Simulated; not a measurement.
# Run report: CrTc$_{3}$, single-point calculation (part 1 of 3)

System: CrTc$_{3}$ (Pm-3m, 4 atoms in the cell).
Method: DFT, PBEsol, plane waves, PAW, Ueff = 8 eV on Tc d.

The structure was built on a prototype by a generator; it need not be a known phase. The run did not end well. Figures and captions count atoms from 1; the log counts them from 0 in places.

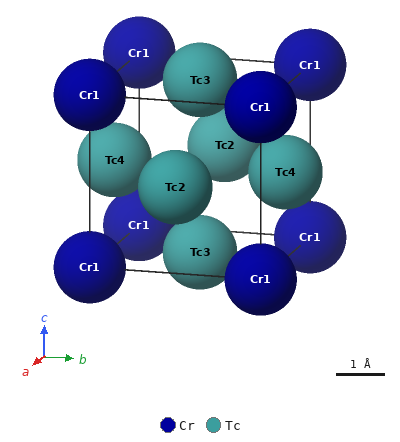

**Figure 1.** The structure as given in the input (spheres-only view of the cell of the calculation, seen slightly off an axis; atoms are numbered from 1 in the order of the input).

### The input
```yaml
crystal:
  lattice:
    - [3.7768731535, 0.0, 0.0]
    - [0.0, 3.7768731535, 0.0]
    - [0.0, 0.0, 3.7768731535]
  atoms:
    - { symbol: Cr, position: [0.0, 0.0, 0.0], spin: 2.0 }
    - { symbol: Tc, position: [0.0, 0.5, 0.5] }
    - { symbol: Tc, position: [0.5, 0.5, 0.0] }
    - { symbol: Tc, position: [0.5, 0.0, 0.5] }
basis:
  ecutwfc: 600
  ecutrho_ratio: 9
kpoints:
  mp_grid: { grid: [8, 8, 8] }
hamiltonian:
  xc: pbesol
  hubbard: { sites: [{ species: Tc, l: d, u_eff: 8.0 }], double_counting: amf }
scf:
  occupations: { method: gaussian, width: 0.05 }
  convergence: { dr2_threshold: 1.0e-08 }
output:
  forces: true
  stress: true
  write_density: true
  write_potential: true
  elf: true
  volumetric_format: npy
magnetization:
  spin_polarized: true
```

Machine: 4 threads of Arm Neoverse N1, 90 GiB of memory available, shared host.

Launched with:
```bash
dft run input.yaml --threads 4 --pin off --max-ram 4096MiB --backend cpu --events-out ev --progress --plain --runs-dir out
```

### What the program printed
```
Warning: output.stress: scf.convergence.dr2_threshold = 1e-8 eV is looser than the 4e-10 eV advised for a printed stress (1e-10 eV for each atom of the cell: 4). What an SCF threshold leaves in a stress goes as its square root, and in the free energy as the threshold itself, and one threshold admits the most on a small cell: of the crystals measured, under no hybrid functional and no lock of the moments, on runs that ended without the residual-converged pass, on stresses that held no estimate of that error, the worst erred by over 100 MPa in a component at 1e-7 eV an atom and by under 5 at 1e-10. Set scf.convergence.dr2_threshold to 4e-10 eV or tighter. The threshold is an SCF's pass mark: one that does not reach it within its budget of iterations ends unconverged, or closes short of it on a stop that the run arms, and scf.convergence.dr2_threshold's page says what that costs each kind of run
Cr: projections on atomic orbitals take those of the free atom [Ne] 3s2 3p6 3d5 4s1, of charge +0.00 (hamiltonian.pseudopotentials.projection_atoms); the dataset's partial waves leave at most 7.0e-7 of an orbital's norm unspanned inside its sphere
Tc: projections on atomic orbitals take those of the free atom [Ar 3d10] 4s2 4p6 4d5 5s2, of charge +0.00 (hamiltonian.pseudopotentials.projection_atoms); the dataset's partial waves leave at most 5.0e-5 of an orbital's norm unspanned inside its sphere
Engine: dft, aarch64-unknown-linux-gnu
Pseudopotentials: kind: paw
Pseudopotential: Cr, paw, valence charge 14, recommended cutoff 420 eV (normal), Cr.paw
Pseudopotential: Tc, paw, valence charge 15, recommended cutoff 500 eV (normal), Tc.paw
Functional definition: PBEsol
  exchange = pbesol_x
  correlation = pbesol_c
Crystal: 4 atoms, lattice volume = 53.876 Å³
Basis set: ecut = 600 eV, 1791 PW (Γ), exchange–correlation on 96×96×96 points (8 copies of the dense FFT grid, shifted against one another)
Bands: 37, of which v1, the nominal top of the filled ones, is band 30 counted from 1 (29 counted from 0)
Symmetry: 48 space group operations
Space group: Pm-3m (ITA 221), of the structure as read, at distance tolerance 3.8e-5 Å
Magnetic group: BNS 221.92 (UNI 1594), of the structure as read, at distance tolerance 3.8e-5 Å
k-points: 35 of 512
Non-local potential: Cr, projectors of the file, l = 0: 3, l = 1: 2, l = 2: 3, l = 3: 1
Non-local potential: Tc, projectors of the file, l = 0: 3, l = 1: 3, l = 2: 2, l = 3: 2
PAW form: soft (Blöchl's): semilocal exchange-correlation on the pseudo side does not see the compensation charge
PAW frozen core: Cr, regenerated for the run's functional, and the local potential with it (the file was generated under x = pbe(κ = 0.804, μ = 0.2195149727645171), c = pbe(β = 0.06672455060314922))
PAW frozen core: Tc, regenerated for the run's functional, and the local potential with it (the file was generated under x = pbe(κ = 0.804, μ = 0.2195149727645171), c = pbe(β = 0.06672455060314922))
PAW one-centre angular grid: Cr, 590 points (default); XC on 64 Gauss nodes
PAW one-centre angular grid: Tc, 590 points (default); XC on 64 Gauss nodes
Initial density: superposition of atomic densities (chi_scale 0.1, normalization cell)
Starting moments: Σ|m| = 2 μB on 1 of 4 sites
Initial wavefunctions: pseudopotential atomic-orbital guess
Functional: x = pbesol(κ = 0.804, μ = 0.12345679012345678), c = pbesol(β = 0.046)
```

The run behind this (4 atoms in its input) was stopped at its time limit after 67 s of wall time on 4 threads of Arm Neoverse N1. The machine was shared, and the program was a development build.
